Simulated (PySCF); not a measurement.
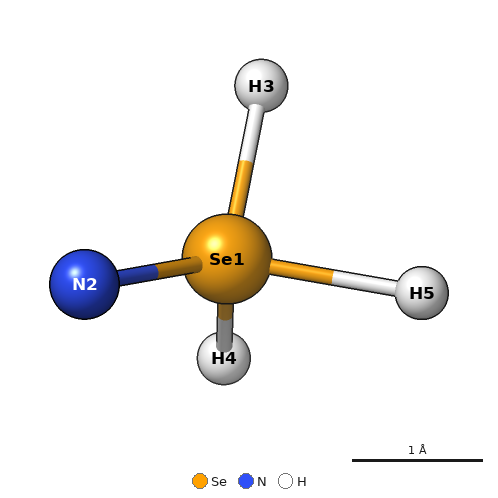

The atoms are numbered. The geometry was computed by an optimisation with PBE0/def2-TZVP.

Q: Which bond is the longest?

A: Se1–N2, 1.618 Å.

Run time: the calculation behind this (5 atoms in its input) took 19 s of wall time on 2 threads of AMD EPYC 9R45 (Zen 5). The host was shared with other jobs, which can slow a run.
